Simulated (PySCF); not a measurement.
## Geometry relaxation, with input and output: BHF2 (charge +1)

System: BHF2, charge +1, multiplicity 2.
Method: PBE/6-31G*, UKS (PySCF 2.14.0).

The atoms were displaced at random from an optimised geometry. The geometry is that of the parent species in another charge or spin state.

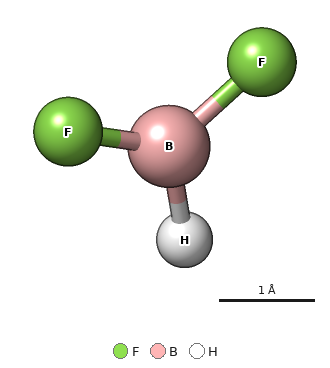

The starting structure (ball-and-stick view, seen at a tilt). Bond lengths as drawn: B–F 1.29 to 1.32 Å and B–H 1.23 Å.

Input (job.py):
```python
import numpy
from pyscf import gto, dft, symm
from pyscf.hessian import thermo
from pyscf.geomopt.geometric_solver import kernel as optimise

mol = gto.Mole()
mol.atom = '''
F      2.155357     0.862955    -0.689727
B     -0.067922    -0.045149    -0.002020
F     -2.110652     0.990366    -0.831349
H     -0.101475    -1.815929     1.502669
'''
mol.verbose = 3
mol.max_memory = 1860
mol.unit = 'bohr'
mol.spin = 1
mol.basis = '6-31g*'
mol.charge = 1
mol.build()

mf = dft.UKS(mol)
mf.xc = 'pbe'
mf.grids.level = 4
mf.conv_tol = 1e-10
mf = mf.newton()
converged, mol_eq = optimise(mf, maxsteps=80)
print('converged:', converged)
print(mol_eq.tostring())

mf.reset(mol_eq)
mol = mol_eq
mf.kernel()
e_final = mf.e_tot
print(f'total energy: {e_final:.8f} hartree')
hess = mf.Hessian().kernel()
modes = thermo.harmonic_analysis(mol, hess)
print('frequencies (1/cm)', numpy.round(modes['freq_wavenumber'], 1))
symm.geom.TOLERANCE = 1e-3  # for the symmetry number
th = thermo.thermo(mf, modes['freq_au'], 298.15, 101325)
thermo.dump_thermo(mol, th)
```

Run on 1 thread of AMD EPYC (Zen 5), 16 GiB of memory available, shared host.

Run as:
```bash
OMP_NUM_THREADS=1 python job.py
```

What the program printed:
```
#|     Arguments passed to driver run_optimizer():      |#
customengine              <pyscf.geomopt.geometric_solver.PySCFEngine object>
maxiter                   80
----------------------------------------------------------
Custom engine selected.
Bonds will be generated from interatomic distances less than 1.20 times sum of covalent radii
12 internal coordinates being used (instead of 12 Cartesians)
Internal coordinate system (atoms numbered from 1):
Distance 1-2
Distance 2-3
Distance 2-4
Angle 1-2-4
Angle 3-2-4
Out-of-Plane 2-1-3-4
Translation-X 1-4
Translation-Y 1-4
Translation-Z 1-4
Rotation-A 1-4
Rotation-B 1-4
Rotation-C 1-4
<class 'geometric.internal.Distance'> : 3
<class 'geometric.internal.Angle'> : 2
<class 'geometric.internal.OutOfPlane'> : 1
<class 'geometric.internal.TranslationX'> : 1
<class 'geometric.internal.TranslationY'> : 1
<class 'geometric.internal.TranslationZ'> : 1
<class 'geometric.internal.RotationA'> : 1
<class 'geometric.internal.RotationB'> : 1
<class 'geometric.internal.RotationC'> : 1
> ===== Optimization Info: ====
> Job type: Energy minimization
> Maximum number of optimization cycles: 80
> Initial / maximum trust radius (Angstrom): 0.100 / 0.300
> Convergence Criteria:
> Will converge when all 5 criteria are reached:
>  |Delta-E| < 1.00e-06
>  RMS-Grad  < 3.00e-04
>  Max-Grad  < 4.50e-04
>  RMS-Disp  < 1.20e-03
>  Max-Disp  < 1.80e-03
> === End Optimization Info ===

Geometry optimization cycle 1
Cartesian coordinates (Angstrom)
 Atom        New coordinates             dX        dY        dZ
   F   1.140566   0.456656  -0.364988    0.000000  0.000000  0.000000
   B  -0.035943  -0.023892  -0.001069    0.000000  0.000000  0.000000
   F  -1.116909   0.524079  -0.439931    0.000000  0.000000  0.000000
   H  -0.053698  -0.960948   0.795178    0.000000  0.000000  0.000000

WARN: HOMO -0.380895558107245 >= LUMO -0.380895558107245

converged SCF energy = -224.519262193183  <S^2> = 0.75220978  2S+1 = 2.0022086
--------------- SecondOrderUKS_Scanner gradients ---------------
         x                y                z
0 F    -0.0062827039     0.0234160158    -0.0178095145
1 B    -0.0203576017    -0.0639016568     0.0497906993
2 F     0.0266718370     0.0142974534    -0.0103073195
3 H    -0.0000278474     0.0261858162    -0.0216390615
----------------------------------------------
cycle 1: E = -224.519262193  dE = -224.519  norm(grad) = 0.100289
Step    0 : Gradient = 5.014e-02/8.353e-02 (rms/max) Energy = -224.5192621932
Hessian Eigenvalues: 4.50000e-02 5.00000e-02 5.00000e-02 ... 2.26122e-01 6.14496e-01 7.03615e-01

Geometry optimization cycle 2
Cartesian coordinates (Angstrom)
 Atom        New coordinates             dX        dY        dZ
   F   1.222805   0.383286  -0.308858    0.082239 -0.073370  0.056130
   B  -0.029494   0.060945  -0.057111    0.006448  0.084837 -0.056043
   F  -1.213763   0.463021  -0.395692   -0.096854 -0.061058  0.044239
   H  -0.045554  -0.911342   0.750640    0.008144  0.049606 -0.044538
converged SCF energy = -224.53415613259  <S^2> = 0.75205224  2S+1 = 2.0020512
--------------- SecondOrderUKS_Scanner gradients ---------------
         x                y                z
0 F     0.0212998026     0.0097634897    -0.0075835712
1 B    -0.0141089866    -0.0388916556     0.0314832221
2 F    -0.0077112384     0.0072855225    -0.0058227055
3 H     0.0005311228     0.0218629056    -0.0180398828
----------------------------------------------
cycle 2: E = -224.534156133  dE = -0.0148939  norm(grad) = 0.0652647
Step    1 : Displace = 1.064e-01/1.237e-01 (rms/max) Trust = 1.000e-01 (=) Grad = 3.263e-02/5.199e-02 (rms/max) E (change) = -224.5341561326 (-1.489e-02) Quality = 0.717
Hessian Eigenvalues: 4.52430e-02 5.00000e-02 5.00000e-02 ... 3.52693e-01 6.35372e-01 7.52798e-01

Geometry optimization cycle 3
Cartesian coordinates (Angstrom)
 Atom        New coordinates             dX        dY        dZ
   F   1.223776   0.368306  -0.294995    0.000971 -0.014980  0.013863
   B  -0.022550   0.100557  -0.099241    0.006944  0.039612 -0.042129
   F  -1.224901   0.454281  -0.386665   -0.011138 -0.008740  0.009027
   H  -0.042890  -0.928382   0.768160    0.002665 -0.017040  0.017520
converged SCF energy = -224.539011786339  <S^2> = 0.75196497  2S+1 = 2.001964
--------------- SecondOrderUKS_Scanner gradients ---------------
         x                y                z
0 F     0.0064621075     0.0018560668    -0.0005913119
1 B    -0.0017287015    -0.0149873897     0.0103322620
2 F    -0.0058596792     0.0030059106    -0.0016239972
3 H     0.0011177256     0.0101596343    -0.0080985948
----------------------------------------------
cycle 3: E = -224.539011786  dE = -0.00485565  norm(grad) = 0.0244128
Step    2 : Displace = 3.425e-02/5.813e-02 (rms/max) Trust = 1.000e-01 (=) Grad = 1.221e-02/1.829e-02 (rms/max) E (change) = -224.5390117863 (-4.856e-03) Quality = 1.333
Hessian Eigenvalues: 4.58599e-02 4.99988e-02 5.00000e-02 ... 3.66308e-01 6.34697e-01 7.37238e-01

Geometry optimization cycle 4
Cartesian coordinates (Angstrom)
 Atom        New coordinates             dX        dY        dZ
   F   1.221866   0.369960  -0.300974   -0.001909  0.001655 -0.005978
   B  -0.016925   0.127496  -0.110605    0.005626  0.026939 -0.011364
   F  -1.221555   0.449377  -0.388089    0.003346 -0.004904 -0.001423
   H  -0.049452  -0.954492   0.785557   -0.006563 -0.026110  0.017397
converged SCF energy = -224.540189962854  <S^2> = 0.75186593  2S+1 = 2.0018651
--------------- SecondOrderUKS_Scanner gradients ---------------
         x                y                z
0 F    -0.0022477556    -0.0011067585     0.0009000246
1 B     0.0018525127    -0.0033316011     0.0028064134
2 F    -0.0005086164     0.0001322457    -0.0000970813
3 H     0.0008870616     0.0043358484    -0.0035911029
----------------------------------------------
cycle 4: E = -224.540189963  dE = -0.00117818  norm(grad) = 0.00789068
Step    3 : Displace = 2.231e-02/3.176e-02 (rms/max) Trust = 1.414e-01 (+) Grad = 3.945e-03/5.699e-03 (rms/max) E (change) = -224.5401899629 (-1.178e-03) Quality = 1.272
Hessian Eigenvalues: 4.58528e-02 4.99877e-02 5.00000e-02 ... 3.83202e-01 6.50472e-01 7.51734e-01

Geometry optimization cycle 5
Cartesian coordinates (Angstrom)
 Atom        New coordinates             dX        dY        dZ
   F   1.224627   0.378026  -0.309078    0.002761  0.008066 -0.008105
   B  -0.013316   0.136540  -0.116861    0.003609  0.009044 -0.006256
   F  -1.218900   0.449130  -0.390022    0.002655 -0.000247 -0.001933
   H  -0.057372  -0.973699   0.800392   -0.007920 -0.019207  0.014835
converged SCF energy = -224.540444393732  <S^2> = 0.75181716  2S+1 = 2.0018163
--------------- SecondOrderUKS_Scanner gradients ---------------
         x                y                z
0 F    -0.0008672480    -0.0005391881     0.0002943033
1 B    -0.0001936545    -0.0005934459     0.0008865188
2 F     0.0006301533    -0.0002149756     0.0000508945
3 H     0.0004126383     0.0013731228    -0.0012129041
----------------------------------------------
cycle 5: E = -224.540444394  dE = -0.000254431  norm(grad) = 0.00250556
Step    4 : Displace = 1.527e-02/2.542e-02 (rms/max) Trust = 2.000e-01 (+) Grad = 1.253e-03/1.878e-03 (rms/max) E (change) = -224.5404443937 (-2.544e-04) Quality = 1.293
Hessian Eigenvalues: 4.62864e-02 4.96271e-02 5.00000e-02 ... 3.71910e-01 6.48825e-01 7.52162e-01

Geometry optimization cycle 6
Cartesian coordinates (Angstrom)
 Atom        New coordinates             dX        dY        dZ
   F   1.226787   0.382483  -0.313093    0.002159  0.004457 -0.004014
   B  -0.010739   0.139205  -0.121150    0.002577  0.002666 -0.004289
   F  -1.217666   0.448979  -0.390807    0.001235 -0.000152 -0.000786
   H  -0.062031  -0.982769   0.807987   -0.004658 -0.009070  0.007596
converged SCF energy = -224.540482079851  <S^2> = 0.7517907  2S+1 = 2.0017899
--------------- SecondOrderUKS_Scanner gradients ---------------
         x                y                z
0 F     0.0000720419    -0.0001087560     0.0000281652
1 B    -0.0005435680     0.0000015962     0.0001840620
2 F     0.0002914595    -0.0000610677     0.0000038946
3 H     0.0001618746     0.0001922747    -0.0001957722
----------------------------------------------
cycle 6: E = -224.54048208  dE = -3.76861e-05  norm(grad) = 0.000733043
Step    5 : Displace = 7.648e-03/1.263e-02 (rms/max) Trust = 2.828e-01 (+) Grad = 3.665e-04/5.739e-04 (rms/max) E (change) = -224.5404820799 (-3.769e-05) Quality = 1.167
Hessian Eigenvalues: 4.22775e-02 4.70134e-02 4.99999e-02 ... 3.68439e-01 6.54299e-01 7.48550e-01

Geometry optimization cycle 7
Cartesian coordinates (Angstrom)
 Atom        New coordinates             dX        dY        dZ
   F   1.227622   0.383412  -0.314135    0.000836  0.000928 -0.001043
   B  -0.009548   0.139263  -0.122656    0.001190  0.000058 -0.001507
   F  -1.217032   0.448468  -0.391109    0.000634 -0.000510 -0.000302
   H  -0.063620  -0.984728   0.809623   -0.001589 -0.001959  0.001635
converged SCF energy = -224.540483954107  <S^2> = 0.75178403  2S+1 = 2.0017832
--------------- SecondOrderUKS_Scanner gradients ---------------
         x                y                z
0 F     0.0000887114    -0.0000305538     0.0000192833
1 B    -0.0002831765     0.0000751722    -0.0000133585
2 F     0.0000867353     0.0000105040    -0.0000016223
3 H     0.0000894943    -0.0000314645     0.0000166760
----------------------------------------------
cycle 7: E = -224.540483954  dE = -1.87426e-06  norm(grad) = 0.000334823
Step    6 : Displace = 1.904e-03/2.957e-03 (rms/max) Trust = 3.000e-01 (+) Grad = 1.674e-04/2.933e-04 (rms/max) E (change) = -224.5404839541 (-1.874e-06) Quality = 1.144
Hessian Eigenvalues: 3.60403e-02 4.69508e-02 4.99996e-02 ... 3.67496e-01 6.45815e-01 7.47597e-01

Geometry optimization cycle 8
Cartesian coordinates (Angstrom)
 Atom        New coordinates             dX        dY        dZ
   F   1.228169   0.383434  -0.314567    0.000547  0.000022 -0.000431
   B  -0.008822   0.138839  -0.123198    0.000726 -0.000425 -0.000541
   F  -1.216491   0.447861  -0.391467    0.000541 -0.000607 -0.000358
   H  -0.064390  -0.985086   0.809753   -0.000770 -0.000357  0.000130
converged SCF energy = -224.5404842093  <S^2> = 0.75178331  2S+1 = 2.0017825
--------------- SecondOrderUKS_Scanner gradients ---------------
         x                y                z
0 F     0.0000478684    -0.0000093257     0.0000197735
1 B    -0.0001485936     0.0000606157    -0.0000460455
2 F     0.0000246983     0.0000278064     0.0000018522
3 H     0.0000576365    -0.0000555858     0.0000455375
----------------------------------------------
cycle 8: E = -224.540484209  dE = -2.55193e-07  norm(grad) = 0.000201286
```

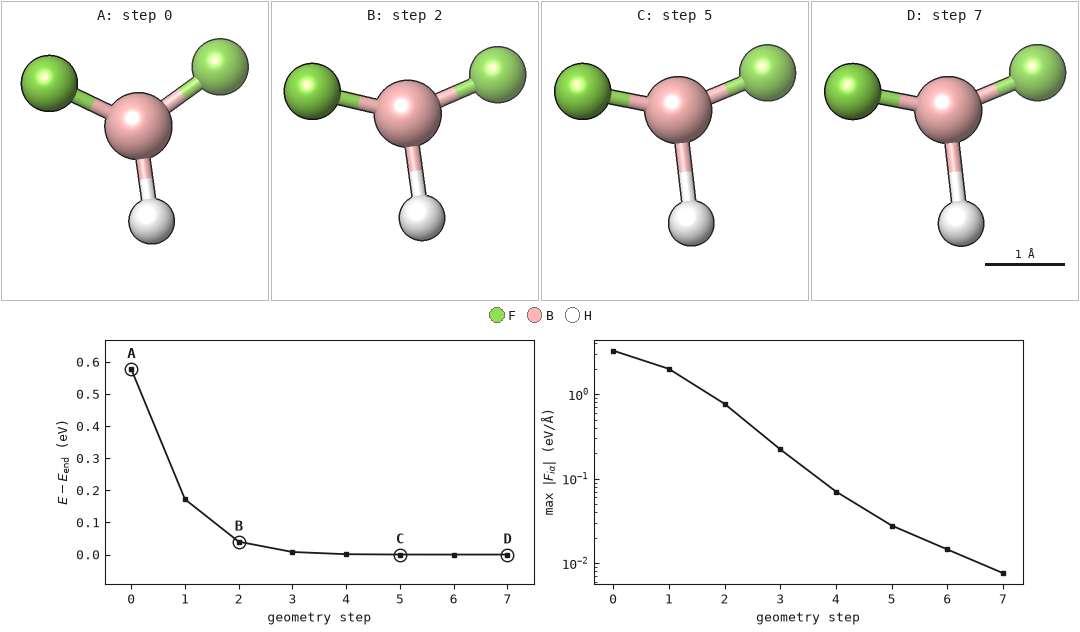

Frames of the relaxation (ball-and-stick view, seen at a tilt) above the curves, on which the letters mark them (steps are counted from 0).

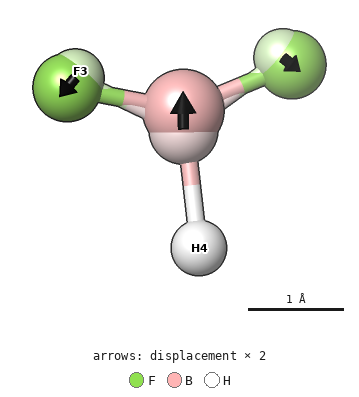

Start (faint) and end (solid) with the displacements as black arrows, magnified 2 times (ball-and-stick view, seen at a tilt). The two geometries are laid on each other by the best rigid fit. After 7 geometry steps the energy has fallen by 0.577 eV. The largest force component goes from 3.3 to 0.0076 eV/Å. The largest move after the best rigid fit is that of B2, 0.21 Å. By element the largest moves are B 0.21 Å, F 0.14 Å, H 0.03 Å. Distances before and after: B2–H4 1.230 → 1.462 Å, F1–B2 1.322 → 1.275 Å, B2–F3 1.289 → 1.275 Å. Among the angles that change: F1–B2–F3 119.9° → 147.2°, F3–B2–H4 122.2° → 106.5°, F1–B2–H4 117.9° → 106.3°. (Atoms are counted from 1 in the order of the input.)

```
Step    7 : Displace = 6.189e-04/8.321e-04 (rms/max) Trust = 3.000e-01 (=) Grad = 1.006e-04/1.670e-04 (rms/max) E (change) = -224.5404842093 (-2.552e-07) Quality = 1.317
Hessian Eigenvalues: 3.60403e-02 4.69508e-02 4.99996e-02 ... 3.67496e-01 6.45815e-01 7.47597e-01
Converged! =D

converged: True
F           1.22816917        0.38343386       -0.31456659
B          -0.00882242        0.13883858       -0.12319756
F          -1.21649066        0.44786139       -0.39146679
H          -0.06438954       -0.98508551        0.80975292

WARN: HOMO -0.309357863521228 >= LUMO -0.309357863521228

converged SCF energy = -224.540484209297  <S^2> = 0.75178329  2S+1 = 2.0017825
total energy: -224.54048421 hartree
frequencies (1/cm) [ 467.4  519.5  531.3  973.2 1152.2 1743.5]
temperature 298.1500 [K]
pressure 101325.00 [Pa]
Rotational constants [GHz] 123.61582 8.88715 8.29107
Symmetry number 1
Zero-point energy (ZPE) 0.01227 [Eh]   32222.684 [J/mol]
                           tot       elec      trans        rot        vib
Entropy [J/mol/K]       260.295      5.763    157.489     88.261      8.782
Cv [J/mol/K]             43.298      0.000     12.472     12.472     18.354
Cp [J/mol/K]             51.612      0.000     20.786     12.472     18.354
Internal energy [J/mol]                      3718.434   3718.434  34124.224
Internal energy [Eh]   -224.52465  -224.54048
Enthalpy [J/mol]                             6197.391   3718.434  34124.224
Enthalpy [Eh]          -224.52371
Gibbs free energy [J/mol]                  -40757.979 -22596.542  31505.979
Gibbs free energy [Eh] -224.55327
```

Trajectory as extended XYZ (Å, eV, eV/Å), 8 frames, from step=0 to step=7:
```
4
Properties=species:S:1:pos:R:3:forces:R:3 step=0 energy=-6109.48036
F     1.1406    0.4567   -0.3650    0.3231  -1.2041   0.9158
B    -0.0359   -0.0239   -0.0011    1.0468   3.2860  -2.5603
F    -1.1169    0.5241   -0.4399   -1.3715  -0.7352   0.5300
H    -0.0537   -0.9609    0.7952    0.0014  -1.3465   1.1127
4
Properties=species:S:1:pos:R:3:forces:R:3 step=1 energy=-6109.88565
F     1.2228    0.3833   -0.3089   -1.0953  -0.5021   0.3900
B    -0.0295    0.0609   -0.0571    0.7255   1.9999  -1.6189
F    -1.2138    0.4630   -0.3957    0.3965  -0.3746   0.2994
H    -0.0456   -0.9113    0.7506   -0.0273  -1.1242   0.9276
4
Properties=species:S:1:pos:R:3:forces:R:3 step=2 energy=-6110.01778
F     1.2238    0.3683   -0.2950   -0.3323  -0.0954   0.0304
B    -0.0226    0.1006   -0.0992    0.0889   0.7707  -0.5313
F    -1.2249    0.4543   -0.3867    0.3013  -0.1546   0.0835
H    -0.0429   -0.9284    0.7682   -0.0575  -0.5224   0.4164
4
Properties=species:S:1:pos:R:3:forces:R:3 step=3 energy=-6110.04984
F     1.2219    0.3700   -0.3010    0.1156   0.0569  -0.0463
B    -0.0169    0.1275   -0.1106   -0.0953   0.1713  -0.1443
F    -1.2216    0.4494   -0.3881    0.0262  -0.0068   0.0050
H    -0.0495   -0.9545    0.7856   -0.0456  -0.2230   0.1847
4
Properties=species:S:1:pos:R:3:forces:R:3 step=4 energy=-6110.05676
F     1.2246    0.3780   -0.3091    0.0446   0.0277  -0.0151
B    -0.0133    0.1365   -0.1169    0.0100   0.0305  -0.0456
F    -1.2189    0.4491   -0.3900   -0.0324   0.0111  -0.0026
H    -0.0574   -0.9737    0.8004   -0.0212  -0.0706   0.0624
4
Properties=species:S:1:pos:R:3:forces:R:3 step=5 energy=-6110.05779
F     1.2268    0.3825   -0.3131   -0.0037   0.0056  -0.0014
B    -0.0107    0.1392   -0.1211    0.0280  -0.0001  -0.0095
F    -1.2177    0.4490   -0.3908   -0.0150   0.0031  -0.0002
H    -0.0620   -0.9828    0.8080   -0.0083  -0.0099   0.0101
4
Properties=species:S:1:pos:R:3:forces:R:3 step=6 energy=-6110.05784
F     1.2276    0.3834   -0.3141   -0.0046   0.0016  -0.0010
B    -0.0095    0.1393   -0.1227    0.0146  -0.0039   0.0007
F    -1.2170    0.4485   -0.3911   -0.0045  -0.0005   0.0001
H    -0.0636   -0.9847    0.8096   -0.0046   0.0016  -0.0009
4
Properties=species:S:1:pos:R:3:forces:R:3 step=7 energy=-6110.05784
F     1.2282    0.3834   -0.3146   -0.0025   0.0005  -0.0010
B    -0.0088    0.1388   -0.1232    0.0076  -0.0031   0.0024
F    -1.2165    0.4479   -0.3915   -0.0013  -0.0014  -0.0001
H    -0.0644   -0.9851    0.8098   -0.0030   0.0029  -0.0023
```

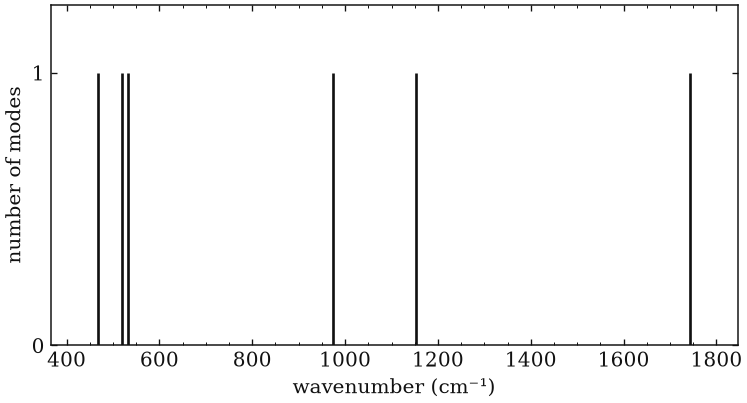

Harmonic vibrational wavenumbers from the force constants; neighbouring modes closer than 6 cm⁻¹ are counted in one stick. 6 modes from 467 to 1744 cm⁻¹, none imaginary.

Results in brief:

```csv
quantity,value
outcome,converged
total energy,−224.540484 hartree
basis functions,44
⟨S²⟩,0.752
zero-point energy,0.012273 hartree
"wavenumbers, lowest and highest",467 and 1744 cm⁻¹
wall time,49 s
peak memory,0.82 GiB
```

The record of the run, not the program, notes: dipole of an ion depends on the origin.
